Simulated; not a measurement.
# CsCaF3 (001), CaF2 faces on TaC(001): work function and capacitance, part 2 of 5

How does CsCaF3 (001), CaF2 faces on TaC(001) act as a gate dielectric or work-function layer?

Plane-wave DFT, PBEsol-D3(BJ), built-in PAW.

So far, work function, upper face (eV): step 2 (the bare metal) 3.73.

## 3. Film on the metal, relaxed, 24 atoms, units 1

System of this step: 1 unit of CsCaF3 (001), CaF2 faces on TaC(001). The cell holds 24 atoms: 8 Ta, 8 C, 2 Ca, 5 F and 1 Cs. Cell: a = 4.520 Å, b = 4.520 Å, c = 31.522 Å, α = 90.0°, β = 90.0°, γ = 90.0°. Regions: metal, 16 atoms (8 Ta and 8 C); film, 8 atoms (2 Ca, 5 F and 1 Cs). Vacuum lies along c.

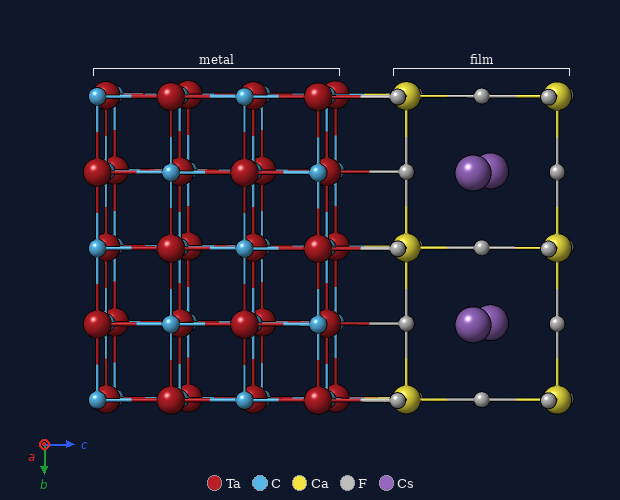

The cell of this step (tantalum red, carbon blue, calcium yellow, fluorine light grey, caesium purple). 1×2×1 cells are drawn. Some periodic images of atoms are drawn too.

The structure is relaxed first, because levels and dipoles at a surface follow the positions of the outer atoms.

input.yaml reads:

```yaml
crystal:
  lattice:
    - [4.52, 0.0, 0.0]
    - [0.0, 4.52, 0.0]
    - [0.0, 0.0, 31.5223609344]
  atoms:
    - { symbol: Ta, position: [0.0, 0.5, 0.2855116093] }
    - { symbol: Ta, position: [0.5, 0.0, 0.2855116093] }
    - { symbol: C, position: [0.0, 0.0, 0.2855116093] }
    - { symbol: C, position: [0.5, 0.5, 0.2855116093] }
    - { symbol: Ta, position: [0.0, 0.0, 0.3555027811] }
    - { symbol: Ta, position: [0.5, 0.5, 0.3555027811] }
    - { symbol: C, position: [0.0, 0.5, 0.3555027811] }
    - { symbol: C, position: [0.5, 0.0, 0.3555027811] }
    - { symbol: Ta, position: [0.0, 0.5, 0.4254939528] }
    - { symbol: Ta, position: [0.5, 0.0, 0.4254939528] }
    - { symbol: C, position: [0.0, 0.0, 0.4254939528] }
    - { symbol: C, position: [0.5, 0.5, 0.4254939528] }
    - { symbol: Ta, position: [0.0, 0.0, 0.4954851246] }
    - { symbol: Ta, position: [0.5, 0.5, 0.4954851246] }
    - { symbol: C, position: [0.0, 0.5, 0.4954851246] }
    - { symbol: C, position: [0.5, 0.0, 0.4954851246] }
    - { symbol: Ca, position: [0.5, 0.0, 0.5710981158] }
    - { symbol: F, position: [0.0, 0.0, 0.5710981158] }
    - { symbol: F, position: [0.5, 0.5, 0.5710981158] }
    - { symbol: Cs, position: [0.0, 0.5, 0.6427932532] }
    - { symbol: F, position: [0.5, 0.0, 0.6427932532] }
    - { symbol: Ca, position: [0.5, 0.0, 0.7144883907] }
    - { symbol: F, position: [0.0, 0.0, 0.7144883907] }
    - { symbol: F, position: [0.5, 0.5, 0.7144883907] }
kpoints:
  mp_grid: { grid: [8, 8, 1] }
hamiltonian:
  xc: pbesol
  dispersion: d3bj
scf:
  occupations: { method: fermi_dirac, width: 0.1 }
  convergence: { dr2_threshold: 1.0e-09 }
efield:
  axis: 3
  dipole_correction: true
  ramp_position: 0.97
  ramp_width: 0.06
relax:
  f_tol: 0.01
  max_steps: 90
  constraints: [{ sites: [0, 1, 2, 3, 4, 5, 6, 7] }]
output:
  write_potential: true
  write_density: true
  volumetric_format: npy
```

The run is started by

```sh
dft run input.yaml --threads 4 --pin off --max-ram 12288MiB --backend cpu --events-out ev --progress --plain --runs-dir out
```

Numbers of over 12 decimals in the logs are rounded to 6 here.

Output:

```text
[...]
Crystal: 24 atoms, lattice volume = 644.014 Å³
Basis set: ecut = 420 eV, 12609 PW (Γ), exchange–correlation on 64×64×432 points (8 copies of the dense FFT grid, shifted against one another)
Bands: 124, of which v1, the nominal top of the filled ones, is band 100 counted from 1 (99 counted from 0)
Symmetry: 8 space group operations
[...]
k-points: 15 of 64
[...]
SCF iter   1: F=—  HF=-93627.580945 eV  |F-HF|=—  |Δ(HF+E_count)|=         —  Δρ=9.10e-3  dr2=1.02e0  ethr=1.77e-3  p=0.124 e·Å  D=3.47e-2 V/Å  ΔV_dip=-1.10 eV  dr2_dipole=1.73e-4  V_vac-E_F(+/−)=2.76/3.86 eV  ⟨swp⟩=9.8  Hψ=9276  notcnv=0  defer=15
[...]
SCF iter  16: F=-93627.400810 eV  HF=-93627.400810 eV  |F-HF|=3.49e-10  |Δ(HF+E_count)|=  5.24e-10  Δρ=3.01e-7  dr2=3.87e-10  ethr=1.00e-12  p=0.254 e·Å  D=7.13e-2 V/Å  ΔV_dip=-2.25 eV  dr2_dipole=5.34e-12  V_vac-E_F(+/−)=1.21/3.46 eV  ⟨swp⟩=9.5  Hψ=11906  notcnv=0
SCF 1 converged in 16 iterations: F = -93627.400810 eV  dr2 = 3.87e-10
[...]
relax step   1: F+E_penalty+E_count = -93627.40080953 eV  Δ(F+E_penalty+E_count) = +0.000e0 eV  max|allowed force component| = 1.790e0 eV/Å  Δτ_max = 0.0000 Å  (16 SCF iters, accepted)
[...]
SCF iter  13: F=-93627.541086 eV  HF=-93627.541086 eV  |F-HF|=2.04e-10  |Δ(HF+E_count)|=   1.83e-9  Δρ=1.77e-7  dr2=2.07e-10  ethr=1.00e-12  p=0.253 e·Å  D=7.12e-2 V/Å  ΔV_dip=-2.24 eV  dr2_dipole=2.93e-13  V_vac-E_F(+/−)=1.21/3.46 eV  ⟨swp⟩=9.0  Hψ=11794  notcnv=0
SCF 2 converged in 13 iterations: F = -93627.541086 eV  dr2 = 2.07e-10
relax step   2: F+E_penalty+E_count = -93627.54108561 eV  Δ(F+E_penalty+E_count) = -1.403e-1 eV  max|allowed force component| = 1.388e0 eV/Å  Δτ_max = 0.1912 Å  (13 SCF iters, accepted)
SCF iter   1: F=—  HF=-93627.733116 eV  |F-HF|=—  |Δ(HF+E_count)|=         —  Δρ=3.55e-3  dr2=2.52e-1  ethr=9.91e-4  p=0.253 e·Å  D=7.12e-2 V/Å  ΔV_dip=-2.24 eV  dr2_dipole=4.11e-2  V_vac-E_F(+/−)=1.18/3.42 eV  ⟨swp⟩=4.9  Hψ=4117  notcnv=0  defer=27
[...]
SCF iter  12: F=-93627.700732 eV  HF=-93627.700732 eV  |F-HF|=3.06e-10  |Δ(HF+E_count)|=  7.57e-10  Δρ=1.69e-7  dr2=4.41e-10  ethr=1.00e-12  p=0.251 e·Å  D=7.05e-2 V/Å  ΔV_dip=-2.22 eV  dr2_dipole=1.96e-11  V_vac-E_F(+/−)=1.23/3.45 eV  ⟨swp⟩=9.1  Hψ=11573  notcnv=0
SCF 3 converged in 12 iterations: F = -93627.700732 eV  dr2 = 4.41e-10
relax step   3: F+E_penalty+E_count = -93627.70073179 eV  Δ(F+E_penalty+E_count) = -1.596e-1 eV  max|allowed force component| = 2.326e-1 eV/Å  Δτ_max = 0.0682 Å  (12 SCF iters, accepted)
[...]
relax step   4: F+E_penalty+E_count = -93627.70624910 eV  Δ(F+E_penalty+E_count) = -5.517e-3 eV  max|allowed force component| = 1.120e-1 eV/Å  Δτ_max = 0.0306 Å  (11 SCF iters, accepted)
[...]
relax step   5: F+E_penalty+E_count = -93627.70773622 eV  Δ(F+E_penalty+E_count) = -1.487e-3 eV  max|allowed force component| = 3.998e-2 eV/Å  Δτ_max = 0.0103 Å  (9 SCF iters, accepted)
SCF iter   1: F=—  HF=-93627.707948 eV  |F-HF|=—  |Δ(HF+E_count)|=         —  Δρ=1.23e-4  dr2=2.02e-4  ethr=1.33e-6  p=0.244 e·Å  D=6.85e-2 V/Å  ΔV_dip=-2.16 eV  dr2_dipole=1.94e-6  V_vac-E_F(+/−)=1.28/3.44 eV  ⟨swp⟩=2.7  Hψ=3629  notcnv=0  defer=20
[...]
SCF iter   8: F=-93627.707861 eV  HF=-93627.707861 eV  |F-HF|=2.91e-11  |Δ(HF+E_count)|=  2.91e-10  Δρ=1.22e-7  dr2=1.20e-10  ethr=1.00e-12  p=0.245 e·Å  D=6.89e-2 V/Å  ΔV_dip=-2.17 eV  dr2_dipole=1.08e-11  V_vac-E_F(+/−)=1.27/3.44 eV  ⟨swp⟩=8.4  Hψ=10718  notcnv=0
SCF 6 converged in 8 iterations: F = -93627.707861 eV  dr2 = 1.20e-10
relax step   6: F+E_penalty+E_count = -93627.70786124 eV  Δ(F+E_penalty+E_count) = -1.250e-4 eV  max|allowed force component| = 8.598e-3 eV/Å  Δτ_max = 0.0041 Å  (8 SCF iters, accepted)
NSCF: frozen V_eff on 15 k-points
the band table was solved once a step of the walk had ended and its energy, with any forces and stress, was formed, with the checks that follow a solve (9441 applications of the Hamiltonian). They found nothing against the state; the energy, forces and stress were not computed again (output.eigenvalues in the input reference)
[...]
SCF converged after 8 iterations
Free energy (F): -93627.707861 eV
[...]
Internal energy: -93627.437345 eV  (E = F + TS)
E sigma→0 (E₀):  -93627.572603 eV
Entropy (-TS):   -0.270516 eV (-11.272 meV/atom)
Fermi energy:    5.972890 eV
Dipole field:    D = 0.068882 V/Å  (p = 0.245153 e·Å, saw-weighted, corrected)
Work function:   Φ+ = 1.2707 eV   Φ− = 3.4420 eV
[...]
--- Forces (eV/Å), atoms counted from 1 ---
  atom   1  Ta     0.00000000     0.00000000     2.87416427
  atom   2  Ta    -0.00000000     0.00000000     2.74060010
  atom   3  C      0.00000000     0.00000000    -1.39836620
  atom   4  C      0.00000000     0.00000000    -1.39836620
  atom   5  Ta     0.00000000     0.00000000     0.44678199
  atom   6  Ta     0.00000000     0.00000000     0.44678199
  atom   7  C      0.00000000     0.00000000    -1.84765267
  atom   8  C      0.00000000     0.00000000    -1.85247130
  atom   9  Ta     0.00000000     0.00000000     0.00159634
  atom  10  Ta     0.00000000     0.00000000    -0.00064018
  atom  11  C     -0.00000000     0.00000000    -0.00248580
  atom  12  C     -0.00000000     0.00000000    -0.00248580
  atom  13  Ta     0.00000000     0.00000000    -0.00257656
  atom  14  Ta     0.00000000     0.00000000    -0.00257656
  atom  15  C     -0.00000000     0.00000000    -0.00859804
  atom  16  C     -0.00000000     0.00000000    -0.00663620
  atom  17  Ca     0.00000000     0.00000000     0.00164760
  atom  18  F      0.00000000     0.00000000     0.00083784
  atom  19  F      0.00000000     0.00000000     0.00083784
  atom  20  Cs    -0.00000000     0.00000000     0.00591036
  atom  21  F      0.00000000     0.00000000     0.00556782
  atom  22  Ca    -0.00000000     0.00000000    -0.00150364
  atom  23  F     -0.00000000     0.00000000    -0.00019569
  atom  24  F      0.00000000     0.00000000    -0.00019569
  max |Σ_I F_I| component: 2.44e-5 eV/Å
--- Band table (eV; the first three rows and the last of 15) ---
  k-point 0: bands = [... 96 lower, 4.2094, 4.2094, 4.2781, 4.5425, 5.2546, 5.2546, 5.9377, 5.9377, ... 20 higher]
  k-point 1: bands = [... 96 lower, 4.1359, 4.1883, 4.4899, 4.5324, 4.5878, 5.7125, 5.7551, 5.9563, ... 20 higher]
  k-point 2: bands = [... 96 lower, 3.8197, 4.6466, 5.0173, 5.1833, 5.2675, 5.9195, 6.1095, 6.4190, ... 20 higher]
  k-point 14: bands = [... 96 lower, 6.8148, 6.8295, 7.2767, 7.3338, 7.3339, 7.3339, 7.5379, 7.5379, ... 20 higher]
--- Relaxed structure (6 steps of the walk, 6 accepted, 0 SCFs on fresh bases) ---
  F+E_penalty+E_count = -93627.70786124 eV   max|allowed force component| = 8.598e-3 eV/Å
  atoms:
    - { symbol: Ta, position: [0.0, 0.5, 0.2855116093] }
    - { symbol: Ta, position: [0.5, 0.0, 0.2855116093] }
    - { symbol: C, position: [0.0, 0.0, 0.2855116093] }
    - { symbol: C, position: [0.5, 0.5, 0.2855116093] }
    - { symbol: Ta, position: [0.0, 0.0, 0.355503] }
    - { symbol: Ta, position: [0.5, 0.5, 0.355503] }
    - { symbol: C, position: [0.0, 0.5, 0.355503] }
    - { symbol: C, position: [0.5, 0.0, 0.355503] }
    - { symbol: Ta, position: [0, 0.5, 0.424032] }
    - { symbol: Ta, position: [0.5, 0.0, 0.424804] }
    - { symbol: C, position: [0, 0.0, 0.425061] }
    - { symbol: C, position: [0.5, 0.5, 0.425061] }
    - { symbol: Ta, position: [0, 0.0, 0.491409] }
    - { symbol: Ta, position: [0.5, 0.5, 0.491409] }
    - { symbol: C, position: [0, 0.5, 0.495018] }
    - { symbol: C, position: [0.5, 0.0, 0.495128] }
    - { symbol: Ca, position: [0.5, 0.0, 0.570601] }
    - { symbol: F, position: [0, 0.0, 0.567337] }
    - { symbol: F, position: [0.5, 0.5, 0.567337] }
    - { symbol: Cs, position: [0, 0.5, 0.638422] }
    - { symbol: F, position: [0.5, 0.0, 0.640739] }
    - { symbol: Ca, position: [0.5, 0.0, 0.708901] }
    - { symbol: F, position: [0, 0.0, 0.709233] }
    - { symbol: F, position: [0.5, 0.5, 0.709233] }
```

The job ended after 5.6 min (4 threads of Arm Neoverse V1, shared host; peak memory 2.3 GiB; 22 min of CPU time).

Relaxation path:

| step | energy less that of the first step (eV) | largest force component (eV/Å) |
| --- | --- | --- |
| 1 | 0.0000 | 1.7898 |
| 2 | -0.1403 | 1.3878 |
| 3 | -0.2999 | 0.2326 |
| 4 | -0.3054 | 0.1120 |
| 5 | -0.3069 | 0.0400 |
| 6 | -0.3071 | 0.0086 |

Forces are held to the 8 operations that the run works with; a distortion that breaks them can't arise in this run.

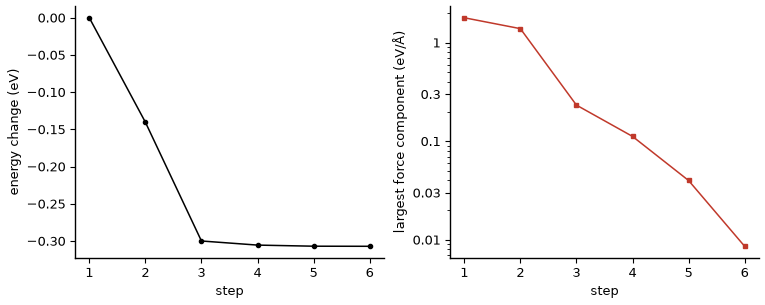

Energy and largest force along the relaxation.

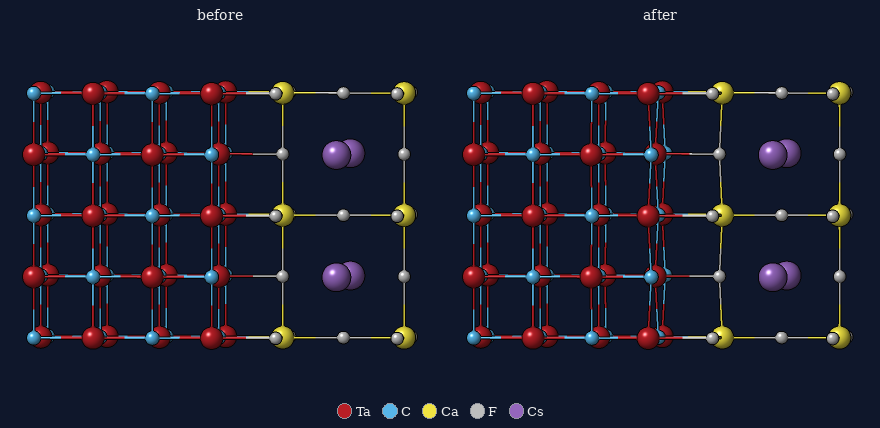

Before and after, at one scale.

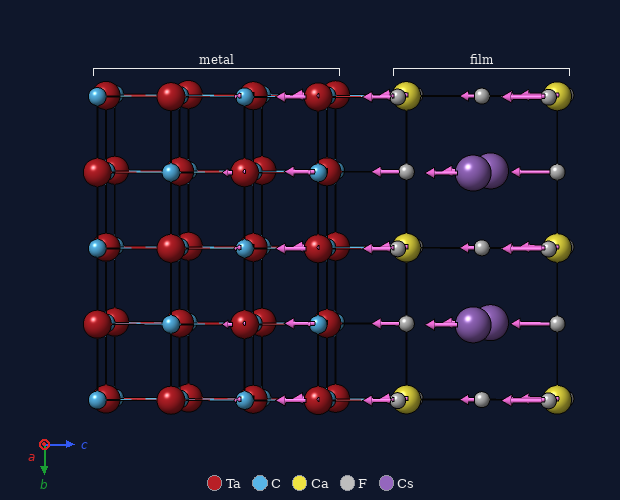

Displacements in the relaxation, exaggerated; the longest in the cell stands for 0.18 Å. 1×2×1 cells are drawn. Some periodic images of atoms are drawn too.

The atoms that moved most (Å):

| atom | dx | dy | dz | length |
| --- | --- | --- | --- | --- |
| Ca22 | 0.000 | 0.000 | -0.176 | 0.176 |
| F23 | 0.000 | 0.000 | -0.166 | 0.166 |
| F24 | 0.000 | 0.000 | -0.166 | 0.166 |
| Cs20 | 0.000 | 0.000 | -0.138 | 0.138 |
| Ta13 | 0.000 | 0.000 | -0.128 | 0.128 |
| Ta14 | 0.000 | 0.000 | -0.128 | 0.128 |
| F19 | 0.000 | 0.000 | -0.119 | 0.119 |
| F18 | 0.000 | 0.000 | -0.119 | 0.119 |

The relaxed structure:

```cif
data_structure
_symmetry_space_group_name_H-M 'P 1'
_symmetry_Int_Tables_number 1
_cell_length_a 4.5200
_cell_length_b 4.5200
_cell_length_c 31.5224
_cell_angle_alpha 90.000
_cell_angle_beta 90.000
_cell_angle_gamma 90.000
_cell_volume 644.01
loop_
_atom_site_label
_atom_site_type_symbol
_atom_site_fract_x
_atom_site_fract_y
_atom_site_fract_z
_atom_site_occupancy
Ta1 Ta 0.00000 0.50000 0.28551 1
Ta2 Ta 0.50000 0.00000 0.28551 1
C3 C 0.00000 0.00000 0.28551 1
C4 C 0.50000 0.50000 0.28551 1
Ta5 Ta 0.00000 0.00000 0.35550 1
Ta6 Ta 0.50000 0.50000 0.35550 1
C7 C 0.00000 0.50000 0.35550 1
C8 C 0.50000 0.00000 0.35550 1
Ta9 Ta 0.00000 0.50000 0.42403 1
Ta10 Ta 0.50000 0.00000 0.42480 1
C11 C 0.00000 0.00000 0.42506 1
C12 C 0.50000 0.50000 0.42506 1
Ta13 Ta 0.00000 0.00000 0.49141 1
Ta14 Ta 0.50000 0.50000 0.49141 1
C15 C 0.00000 0.50000 0.49502 1
C16 C 0.50000 0.00000 0.49513 1
Ca17 Ca 0.50000 0.00000 0.57060 1
F18 F 0.00000 0.00000 0.56734 1
F19 F 0.50000 0.50000 0.56734 1
Cs20 Cs 0.00000 0.50000 0.63842 1
F21 F 0.50000 0.00000 0.64074 1
Ca22 Ca 0.50000 0.00000 0.70890 1
F23 F 0.00000 0.00000 0.70923 1
F24 F 0.50000 0.50000 0.70923 1
```

Numbers from this step:

```yaml
energy_at_zero_smearing: -93627.5726 eV
work_function_upper_face: 1.271 eV
work_function_lower_face: 3.442 eV
dipole_along_the_normal: 0.2452 e·Å
step_between_the_vacuum_levels: -2.171 eV
```

Running mean over 2.206 and then 4.52 Å of the planar mean; the ramp of the sawtooth is left out. Table of electron's electrostatic potential energy less the Fermi level by z:

| z (Å) | electron's electrostatic potential energy less the Fermi level (eV) |
| --- | --- |
| 4 | 3.43 |
| 5 | 3.25 |
| 6 | 1.79 |
| 7 | -1.36 |
| 8 | -4.76 |
| 9 | -8.16 |
| 10 | -11.1 |
| 11 | -12.1 |
| 12 | -12.3 |
| 13 | -12.4 |
| 14 | -12.2 |
| 15 | -10.9 |
| 16 | -9.17 |
| 17 | -7.48 |
| 18 | -5.82 |
| 19 | -4.77 |
| 20 | -4.76 |
| 21 | -4.55 |
| 22 | -3.57 |
| 23 | -2.30 |
| 24 | -0.980 |
| 25 | 0.339 |
| 26 | 1.18 |
| 27 | 1.27 |
| 28 | 1.28 |

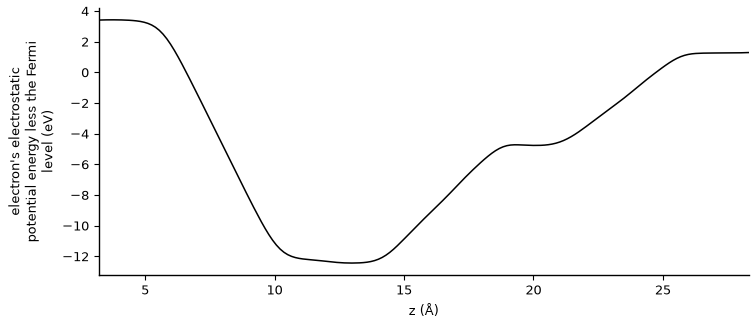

Electron's electrostatic potential energy less the Fermi level, plotted against z.

The relaxation took 6 steps and lowered the energy by 0.31 eV; the largest force on the free atoms ends at 0.0086 eV/Å.

The work function is now 1.27 eV, -2.46 eV from the bare metal.

## 4. Atoms held, 24 atoms, units 1, field 0.1 V/Å

A sawtooth potential applies the field, turning back in the middle of the vacuum. With the dipole correction the typed value is the field outside the slab. The induced dipole is small, so the SCF threshold is tight.

input.yaml reads:

```yaml
crystal:
  lattice:
    - [4.52, 0.0, 0.0]
    - [0.0, 4.52, 0.0]
    - [0.0, 0.0, 31.5223609344]
  atoms:
    - { symbol: Ta, position: [0.0, 0.5, 0.2855116093] }
    - { symbol: Ta, position: [0.5, 0.0, 0.2855116093] }
    - { symbol: C, position: [0.0, 0.0, 0.2855116093] }
    - { symbol: C, position: [0.5, 0.5, 0.2855116093] }
    - { symbol: Ta, position: [0.0, 0.0, 0.3555027811] }
    - { symbol: Ta, position: [0.5, 0.5, 0.3555027811] }
    - { symbol: C, position: [0.0, 0.5, 0.3555027811] }
    - { symbol: C, position: [0.5, 0.0, 0.3555027811] }
    - { symbol: Ta, position: [0.0, 0.5, 0.4240320959] }
    - { symbol: Ta, position: [0.5, 0.0, 0.4248036711] }
    - { symbol: C, position: [0.0, 0.0, 0.4250606626] }
    - { symbol: C, position: [0.5, 0.5, 0.4250606626] }
    - { symbol: Ta, position: [0.0, 0.0, 0.4914087076] }
    - { symbol: Ta, position: [0.5, 0.5, 0.4914087076] }
    - { symbol: C, position: [0.0, 0.5, 0.4950184272] }
    - { symbol: C, position: [0.5, 0.0, 0.4951276778] }
    - { symbol: Ca, position: [0.5, 0.0, 0.5706005007] }
    - { symbol: F, position: [0.0, 0.0, 0.5673371549] }
    - { symbol: F, position: [0.5, 0.5, 0.5673371549] }
    - { symbol: Cs, position: [0.0, 0.5, 0.6384222621] }
    - { symbol: F, position: [0.5, 0.0, 0.640739307] }
    - { symbol: Ca, position: [0.5, 0.0, 0.7089005458] }
    - { symbol: F, position: [0.0, 0.0, 0.7092326178] }
    - { symbol: F, position: [0.5, 0.5, 0.7092326178] }
kpoints:
  mp_grid: { grid: [8, 8, 1] }
hamiltonian:
  xc: pbesol
  dispersion: d3bj
scf:
  occupations: { method: fermi_dirac, width: 0.1 }
  convergence: { dr2_threshold: 1.0e-10 }
efield:
  axis: 3
  dipole_correction: true
  ramp_position: 0.97
  ramp_width: 0.06
  amplitude: 0.1
output:
  write_potential: true
  write_density: true
  volumetric_format: npy
```

Output:

```text
[...]
Crystal: 24 atoms, lattice volume = 644.014 Å³
Basis set: ecut = 420 eV, 12609 PW (Γ)
Bands: 124, of which v1, the nominal top of the filled ones, is band 100 counted from 1 (99 counted from 0)
Symmetry: 8 space group operations
[...]
k-points: 15 of 64
[...]
SCF iter   1: F=—  HF=-93648.890765 eV  |F-HF|=—  |Δ(HF+E_count)|=         —  Δρ=9.07e-2  dr2=9.08e1  ethr=3.10e-3  p=0.186 e·Å  D=5.24e-2 V/Å  ΔV_dip=-1.65 eV  dr2_dipole=2.39e0  V_vac-E_F(+/−)=7.94/6.70 eV  ⟨swp⟩=12.0  Hψ=10455  notcnv=0  defer=39
[...]
SCF iter  17: F=-93627.741380 eV  HF=-93627.741380 eV  |F-HF|=1.46e-10  |Δ(HF+E_count)|=  4.37e-11  Δρ=4.41e-8  dr2=2.44e-11  ethr=1.00e-12  p=0.402 e·Å  D=1.13e-1 V/Å  ΔV_dip=-3.56 eV  dr2_dipole=6.84e-13  V_vac-E_F(+/−)=2.16/2.83 eV  ⟨swp⟩=23.1  Hψ=8830  notcnv=0
SCF 1 converged in 17 iterations: F = -93627.741380 eV  dr2 = 2.44e-11
[...]
SCF converged after 17 iterations
Free energy (F): -93627.741380 eV
[...]
Internal energy: -93627.470897 eV  (E = F + TS)
E sigma→0 (E₀):  -93627.606139 eV
Entropy (-TS):   -0.270483 eV (-11.270 meV/atom)
Fermi energy:    5.857060 eV
Dipole field:    D = 0.113047 V/Å  (p = 0.402341 e·Å, saw-weighted, corrected)
Work function:   not extracted (applied field tilts the vacuum); planar V_es + V_field profile in the machine report
[...]
--- Band table (eV; the first three rows and the last of 15) ---
  k-point 0: bands = [... 96 lower, 4.0941, 4.0941, 4.1607, 4.4276, 5.1412, 5.1412, 5.8232, 5.8232, ... 20 higher]
  k-point 1: bands = [... 96 lower, 4.0204, 4.0734, 4.3747, 4.4175, 4.4736, 5.5997, 5.6393, 5.8415, ... 20 higher]
  k-point 2: bands = [... 96 lower, 3.7042, 4.5321, 4.9019, 5.0681, 5.1535, 5.8054, 5.9839, 6.3063, ... 20 higher]
  k-point 14: bands = [... 96 lower, 6.6857, 6.7003, 7.1627, 7.2195, 7.2195, 7.2197, 7.4302, 7.4302, ... 20 higher]
```

Run time: 2.1 min. Hardware: 4 threads; peak memory 2.6 GiB; 8.1 min of CPU time.

Numbers from this step:

| Item | Value |
| --- | --- |
| energy at zero smearing | -93627.6061 eV |
| dipole along the normal | 0.4023 e·Å |

The dipole is 0.402 e·Å.

(Continued in part 3 of 5.)

[Logs are printed without paths, hosts, clocks, repeated set-up lines and the standing remarks that a program may print on its own settings, such as how far it seeks lower states.]

[Hosts, paths, dates, database ids (printed as entryN), source tags and the programs' standing remarks are cut or masked in the printed files.]

[Maps of the electrostatic potential energy from the program leave out the sawtooth potential of an applied field or a dipole correction, so their vacuum need not be flat; planar profiles and work functions include it.]
